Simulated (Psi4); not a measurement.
Excited-state calculation, with input and output: PH₃S

System: PH₃S, SMILES [PH3]=S.
Method: CIS/def2-TZVP, RHF (Psi4 1.11).

The geometry comes from this level: GFN2-xTB.

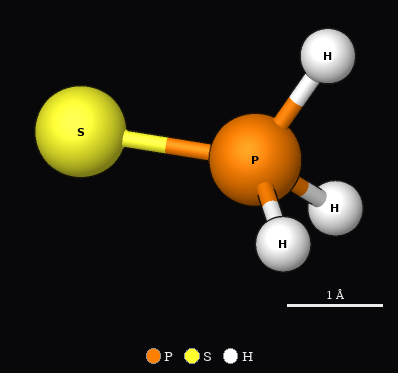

Fig. 1: The structure (ball-and-stick view, seen at a tilt).

## Input (h3ps.dat)
```python
memory 1.6 GB

molecule molecule1 {
  0 1
  P      0.007920    -0.006600     0.007660
  S      1.261690    -0.941140     1.111260
  H     -1.166840     0.461930     0.594540
  H     -0.532470    -0.676580    -1.089190
  H      0.429710     1.162380    -0.624270
  symmetry c1
}

set globals {
  basis    def2-TZVP
  puream   true
  scf_type pk
  save_jk  true
}

from psi4.driver.procrouting.response.scf_response import tdscf_excitations
E, wfn = energy('hf', return_wfn=True)
states = tdscf_excitations(wfn, states=12, tda=True)
```

Run on 1 thread of AMD EPYC (Zen 5), 16 GiB of memory available, shared host.

Run as:
```bash
psi4 -n 1 h3ps.dat h3ps.out
```

## What the program printed
```
Psi4 1.11 release

   => Loading Basis Set <=

    Name: DEF2-TZVP
    Role: ORBITAL
    Keyword: BASIS

         ---------------------------------------------------------
                                   SCF
                              RHF Reference
                        1 Threads,   1525 MiB Core
         ---------------------------------------------------------

  ==> Geometry <==

    Molecular point group: c1
    Full point group: C1

    Geometry (in Angstrom), charge = 0, multiplicity = 1:

       Center              X                  Y                   Z               Mass
    ------------   -----------------  -----------------  -----------------  -----------------
         P           -0.587881609039     0.438144331055    -0.517415495768    30.973761998420
         S            0.665888390961    -0.496395668945     0.586184504232    31.972071174400
         H           -1.762641609039     0.906674331055     0.069464504232     1.007825032230
         H           -1.128271609039    -0.231835668945    -1.614265495768     1.007825032230
         H           -0.166091609039     1.607124331055    -1.149345495768     1.007825032230

  Running in c1 symmetry.

  Rotational constants: A =      3.69450  B =      0.24941  C =      0.24939 [cm^-1]
  Rotational constants: A = 110758.43741  B =   7477.19208  C =   7476.50502 [MHz]
  Nuclear repulsion =   93.089271308523081

  Charge       = 0
  Multiplicity = 1
  Electrons    = 34
  Nalpha       = 17
  Nbeta        = 17

  ==> Algorithm <==

  SCF Algorithm Type is PK.
  DIIS enabled.
  MOM disabled.
  Fractional occupation disabled.
  Guess Type is SAD.
  Energy threshold   = 1.00e-06
  Density threshold  = 1.00e-06
  Integral threshold = 1.00e-12

  ==> Primary Basis <==

  Basis Set: DEF2-TZVP
    Blend: DEF2-TZVP
    Number of shells: 38
    Number of basis functions: 92
    Number of Cartesian functions: 102
    Spherical Harmonics?: true
    Max angular momentum: 3

  ==> Integral Setup <==

  Using in-core PK algorithm.
   Calculation information:
      Number of atoms:                   5
      Number of AO shells:              38
      Number of primitives:             72
      Number of atomic orbitals:       102
      Number of basis functions:        92

      Integral cutoff                 1.00e-12
      Number of threads:                 1

  Performing in-core PK
  Using 18305562 doubles for integral storage.
  We computed 258579 shell quartets total.
  Whereas there are 274911 unique shell quartets.

  ==> DiskJK: Disk-Based J/K Matrices <==

    J tasked:                  Yes
    K tasked:                  Yes
    wK tasked:                  No
    Memory [MiB]:             1144
    Schwarz Cutoff:          1E-12

  Minimum eigenvalue in the overlap matrix is 2.3288585999E-03.
  Reciprocal condition number of the overlap matrix is 4.5217067011E-04.
    Using symmetric orthogonalization.

  ==> Pre-Iterations <==

  SCF Guess: Superposition of Atomic Densities via on-the-fly atomic UHF (no occupation information).

   -------------------------
    Irrep   Nso     Nmo
   -------------------------
     A         92      92
   -------------------------
    Total      92      92
   -------------------------

  ==> Iterations <==

                        Total Energy        Delta E     RMS |[F,P]|

   @RHF iter SAD:  -739.90771246768793   -7.39908e+02   0.00000e+00
   @RHF iter   1:  -739.96360845922982   -5.58960e-02   3.88750e-03 DIIS/ADIIS
   @RHF iter   2:  -740.02548065678275   -6.18722e-02   1.76223e-03 DIIS/ADIIS
   @RHF iter   3:  -740.03920457262655   -1.37239e-02   3.87443e-04 DIIS/ADIIS
   @RHF iter   4:  -740.04037701240964   -1.17244e-03   1.11993e-04 DIIS/ADIIS
   @RHF iter   5:  -740.04050642268282   -1.29410e-04   2.28976e-05 DIIS
   @RHF iter   6:  -740.04051054713159   -4.12445e-06   4.90448e-06 DIIS
   @RHF iter   7:  -740.04051076103531   -2.13904e-07   1.04695e-06 DIIS
   @RHF iter   8:  -740.04051077498480   -1.39495e-08   2.14881e-07 DIIS
  Energy and wave function converged.

  ==> Post-Iterations <==

    Orbital Energies [Eh]
    ---------------------

    Doubly Occupied:

       1A    -91.904036     2A    -80.029409     3A     -8.911069
       4A     -7.568592     5A     -6.592677     6A     -6.590471
       7A     -6.590471     8A     -5.464581     9A     -5.464577
      10A     -5.463878    11A     -1.004412    12A     -0.822909
      13A     -0.596415    14A     -0.596116    15A     -0.500660
      16A     -0.352029    17A     -0.351999

    Virtual:

      18A      0.115973    19A      0.141671    20A      0.148953
      21A      0.149197    22A      0.271567    23A      0.271584
      24A      0.305110    25A      0.356658    26A      0.356691
      27A      0.372443    28A      0.436719    29A      0.436849
      30A      0.487519    31A      0.511336    32A      0.511551
      33A      0.568955    34A      0.569172    35A      0.610083
      36A      0.743496    37A      0.772349    38A      0.772542
      39A      0.854304    40A      0.854624    41A      0.881852
      42A      1.088650    43A      1.321661    44A      1.383005
      45A      1.383013    46A      1.406075    47A      1.406125
      48A      1.454258    49A      1.543454    50A      1.543789
      51A      1.604354    52A      1.643545    53A      1.735541
      54A      1.735642    55A      1.812910    56A      1.813060
      57A      1.839117    58A      1.839149    59A      1.888053
      60A      1.888118    61A      1.910094    62A      1.977527
      63A      1.995669    64A      2.054407    65A      2.055110
      66A      2.089113    67A      2.160829    68A      2.160895
      69A      2.191153    70A      2.191995    71A      2.224633
      72A      2.319024    73A      2.389651    74A      2.390479
      75A      2.512545    76A      2.697673    77A      2.731842
      78A      2.732398    79A      2.928375    80A      2.929859
      81A      2.960666    82A      3.072767    83A      3.073298
      84A      3.142391    85A      7.901220    86A      7.901508
      87A      8.103233    88A      9.609903    89A      9.609971
      90A      9.955268    91A     15.380548    92A     19.175884

    Final Occupation by Irrep:
              A
    DOCC [    17 ]
    NA   [    17 ]
    NB   [    17 ]

  @RHF Final Energy:  -740.04051077498480

   => Energetics <=

    Nuclear Repulsion Energy =             93.0892713085230810
    One-Electron Energy =               -1208.6509891841710669
    Two-Electron Energy =                 375.5212071006632186
    Total Energy =                       -740.0405107749846820

Computation Completed

Properties will be evaluated at   0.000000,   0.000000,   0.000000 [a0]

Properties computed using the SCF density matrix

 Multipole Moments:

 ------------------------------------------------------------------------------------
     Multipole            Electronic (a.u.)      Nuclear  (a.u.)        Total (a.u.)
 ------------------------------------------------------------------------------------

 L = 1.  Multiply by 2.5417464519 to convert [e a0] to [Debye]
 Dipole X            :          1.2701961           -2.3073834           -1.0371873
 Dipole Y            :         -0.9504883            1.7230471            0.7725588
 Dipole Z            :          1.1216676           -2.0341520           -0.9124843
 Magnitude           :                                                    1.5827925

 ------------------------------------------------------------------------------------

	total time  =          1 seconds =       0.02 minutes

******************************************************************************************
**********                               WARNING                                **********
**********       The names of excited state variables changed between 1.5       **********
**********     and 1.6. For a quick solution, remove the symmetry specifier     **********
**********   from the variable name. For full details, see 'Notes on Psivars'   **********
**********                        in the documentation.                         **********
******************************************************************************************

         ---------------------------------------------------------
                         TDSCF excitation energies
         ---------------------------------------------------------

  ==> Options <==

     Residual threshold  : 1.0000e-04
     Initial guess       : denominators
     Reference           : RHF
     Solver type         : TDA (Davidson)

  ==> Requested Excitations <==

      12 singlet states with A symmetry

  ==> Seeking the lowest 12 singlet states with A symmetry

                         Generalized Davidson Solver

  ==> Options <==

    Max number of iterations        = 60
    Eigenvector tolerance           = 1.0000e-04
    Max number of expansion vectors = 2400

  => Iterations <=
                           Max[D[value]]     Max[|R|]   # vectors
  DavidsonSolver iter   1:   4.25343e-01  8.10535e-02     48
  DavidsonSolver iter   2:   1.17624e-02  2.34165e-02     60
  DavidsonSolver iter   3:   3.32359e-03  5.14958e-02     72
  DavidsonSolver iter   4:   6.55902e-03  1.64527e-02     84
  DavidsonSolver iter   5:   2.18443e-04  7.01598e-03     96
  DavidsonSolver iter   6:   1.45033e-04  5.80274e-03    101
  DavidsonSolver iter   7:   1.05160e-05  1.19140e-03    104
  DavidsonSolver iter   8:   3.98714e-07  2.53300e-04    105
  DavidsonSolver iter   9:   1.65318e-08  7.75002e-05    106      Converged

******************************************************************************************
**********                               WARNING                                **********
**********  Length-gauge rotatory strengths are **NOT** gauge-origin invariant  **********
******************************************************************************************

                                    Excitation Energy         Total Energy        Oscillator Strength             Rotatory Strength
     #   Sym: GS->ES (Trans)        au              eV              au          au (length)    au (velocity)    au (length)    au (velocity)
    ---- -------------------- --------------- --------------- --------------- --------------- --------------- --------------- ---------------
     1        A->A (1 A)       0.23795         6.47487        -739.80256       0.0252          0.0483         -0.0000         -0.0000
     2        A->A (1 A)       0.23801         6.47649        -739.80250       0.0253          0.0485          0.0000          0.0000
     3        A->A (1 A)       0.25886         7.04395        -739.78165       0.0000          0.0000         -0.0000         -0.0000
     4        A->A (1 A)       0.26419         7.18904        -739.77632       0.0046          0.0115         -0.0001         -0.0001
     5        A->A (1 A)       0.26422         7.18973        -739.77629       0.0047          0.0117          0.0001          0.0001
     6        A->A (1 A)       0.28498         7.75462        -739.75553       0.0035          0.0000          0.0001          0.0001
     7        A->A (1 A)       0.28501         7.75555        -739.75550       0.0035          0.0001         -0.0001         -0.0001
     8        A->A (1 A)       0.30720         8.35931        -739.73331       0.3268          0.0850          0.0000          0.0000
     9        A->A (1 A)       0.40080         10.90620       -739.63972       0.0111          0.0150         -0.0000         -0.0000
     10       A->A (1 A)       0.40093         10.90981       -739.63958       0.0116          0.0153          0.0000          0.0000
     11       A->A (1 A)       0.40282         10.96129       -739.63769       1.2417          0.7838          0.0000          0.0000
     12       A->A (1 A)       0.40803         11.10309       -739.63248       0.1105          0.0413         -0.0000         -0.0000

Contributing excitations
Only contributions with abs(coeff) > 1.00e-01 will be printed:

Excited State    1 (1 A):   0.23795 au   191.49 nm f = 0.0252
  Sums of squares: Xssq =  1.000000e+00
     17a  ->  18a     0.672715 (45.255%)
     17a  ->  19a    -0.658014 (43.298%)
     17a  ->  24a     0.228085 ( 5.202%)
     17a  ->  27a     0.170838 ( 2.919%)

Excited State    2 (1 A):   0.23801 au   191.44 nm f = 0.0253
  Sums of squares: Xssq =  1.000000e+00
     16a  ->  18a     0.672603 (45.239%)
     16a  ->  19a    -0.658178 (43.320%)
     16a  ->  24a     0.228234 ( 5.209%)
     16a  ->  27a     0.170912 ( 2.921%)

Excited State    3 (1 A):   0.25886 au   176.02 nm f = 0.0000
  Sums of squares: Xssq =  1.000000e+00
     16a  ->  20a    -0.693314 (48.068%)
     16a  ->  26a    -0.138922 ( 1.930%)
     17a  ->  21a    -0.667241 (44.521%)
     17a  ->  25a    -0.133389 ( 1.779%)

Excited State    4 (1 A):   0.26419 au   172.46 nm f = 0.0046
  Sums of squares: Xssq =  1.000000e+00
     16a  ->  20a    -0.570322 (32.527%)
     16a  ->  21a    -0.345258 (11.920%)
     16a  ->  26a    -0.124689 ( 1.555%)
     17a  ->  20a    -0.345805 (11.958%)
     17a  ->  21a     0.594077 (35.293%)
     17a  ->  25a     0.129527 ( 1.678%)

Excited State    5 (1 A):   0.26422 au   172.45 nm f = 0.0047
  Sums of squares: Xssq =  1.000000e+00
     16a  ->  20a    -0.340274 (11.579%)
     16a  ->  21a     0.580150 (33.657%)
     16a  ->  25a     0.127118 ( 1.616%)
     17a  ->  20a     0.584326 (34.144%)
     17a  ->  21a     0.350925 (12.315%)
     17a  ->  26a     0.127299 ( 1.620%)

Excited State    6 (1 A):   0.28498 au   159.88 nm f = 0.0035
  Sums of squares: Xssq =  1.000000e+00
     17a  ->  18a     0.650207 (42.277%)
     17a  ->  19a     0.728499 (53.071%)
     17a  ->  24a     0.163662 ( 2.679%)

Excited State    7 (1 A):   0.28501 au   159.87 nm f = 0.0035
  Sums of squares: Xssq =  1.000000e+00
     16a  ->  18a    -0.650225 (42.279%)
     16a  ->  19a    -0.728463 (53.066%)
     16a  ->  24a    -0.163785 ( 2.683%)

Excited State    8 (1 A):   0.30720 au   148.32 nm f = 0.3268
  Sums of squares: Xssq =  1.000000e+00
     15a  ->  18a    -0.246280 ( 6.065%)
     15a  ->  19a     0.178688 ( 3.193%)
     15a  ->  24a    -0.143211 ( 2.051%)
     15a  ->  27a    -0.120358 ( 1.449%)
     16a  ->  21a     0.650823 (42.357%)
     17a  ->  20a    -0.647172 (41.883%)

Excited State    9 (1 A):   0.40080 au   113.68 nm f = 0.0111
  Sums of squares: Xssq =  1.000000e+00
     14a  ->  18a    -0.123558 ( 1.527%)
     15a  ->  20a    -0.632461 (40.001%)
     15a  ->  26a    -0.101877 ( 1.038%)
     17a  ->  18a    -0.244571 ( 5.981%)
     17a  ->  24a     0.674483 (45.493%)

Excited State   10 (1 A):   0.40093 au   113.64 nm f = 0.0116
  Sums of squares: Xssq =  1.000000e+00
     13a  ->  18a     0.125692 ( 1.580%)
     15a  ->  21a     0.622051 (38.695%)
     15a  ->  25a     0.100934 ( 1.019%)
     16a  ->  18a    -0.246881 ( 6.095%)
     16a  ->  24a     0.683034 (46.654%)

Excited State   11 (1 A):   0.40282 au   113.11 nm f = 1.2417
  Sums of squares: Xssq =  1.000000e+00
     15a  ->  18a     0.633271 (40.103%)
     15a  ->  19a    -0.522836 (27.336%)
     15a  ->  24a     0.144103 ( 2.077%)
     16a  ->  21a     0.211308 ( 4.465%)
     16a  ->  22a     0.188408 ( 3.550%)
     16a  ->  25a    -0.161111 ( 2.596%)
     16a  ->  28a     0.153853 ( 2.367%)
     17a  ->  20a    -0.210736 ( 4.441%)
     17a  ->  23a    -0.187564 ( 3.518%)
     17a  ->  26a     0.157252 ( 2.473%)
     17a  ->  29a     0.152321 ( 2.320%)

Excited State   12 (1 A):   0.40803 au   111.67 nm f = 0.1105
  Sums of squares: Xssq =  1.000000e+00
     14a  ->  18a     0.187003 ( 3.497%)
     14a  ->  19a    -0.118376 ( 1.401%)
     15a  ->  20a    -0.698656 (48.812%)
     16a  ->  25a    -0.104464 ( 1.091%)
     16a  ->  34a     0.104743 ( 1.097%)
     17a  ->  18a     0.147706 ( 2.182%)
     17a  ->  24a    -0.578713 (33.491%)
     17a  ->  26a    -0.107241 ( 1.150%)
     17a  ->  33a    -0.104863 ( 1.100%)

******************************************************************************************
**********                               WARNING                                **********
**********       The names of excited state variables changed between 1.5       **********
**********     and 1.6. For a quick solution, remove the symmetry specifier     **********
**********   from the variable name. For full details, see 'Notes on Psivars'   **********
**********                        in the documentation.                         **********
******************************************************************************************

    Psi4 run time: 0:00:07.60
```

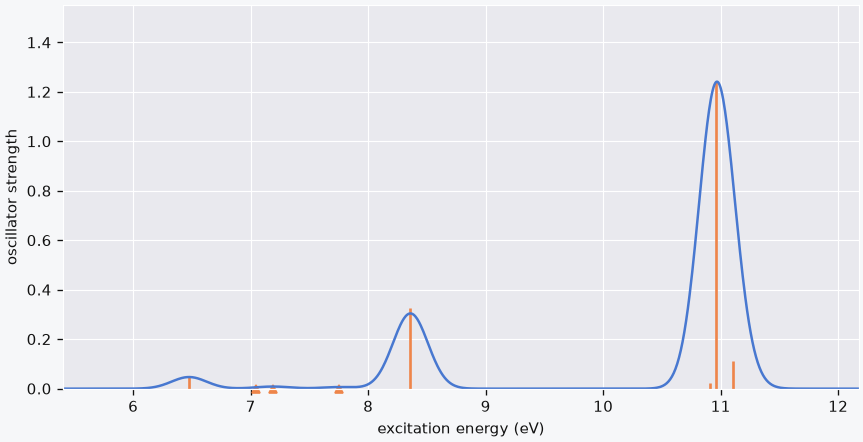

Fig. 2: Computed excitations as sticks (degenerate states added up, dark ones marked on the axis), with a Gaussian envelope of 0.35 eV full width at half maximum, scaled to the tallest. Of the 12 states the lowest lies at 6.48 eV (f = 0.025); the strongest line is at 10.96 eV, or 113 nm (f = 1.242).

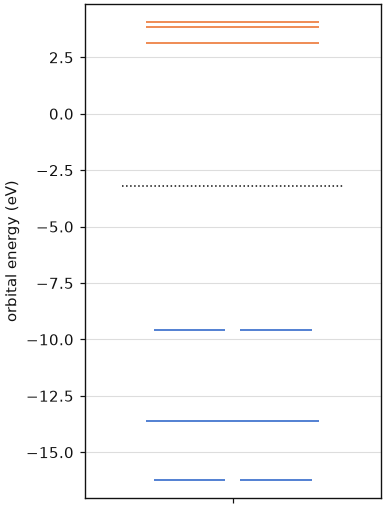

Fig. 3: Orbital energies near the frontier (SCF reference); the dotted line parts filled from empty levels, and levels within 0.02 eV of each other stand side by side. Highest filled −9.58 eV, lowest empty 3.16 eV, 12.74 eV apart.

## Summary

```tsv
quantity	value
outcome	converged
total energy	−740.040511 hartree
basis functions	92
HOMO of the SCF reference	−9.58 eV
LUMO of the SCF reference	3.16 eV
lowest excitation	6.47 eV
wall time	8.4 s
peak memory	0.36 GiB
```
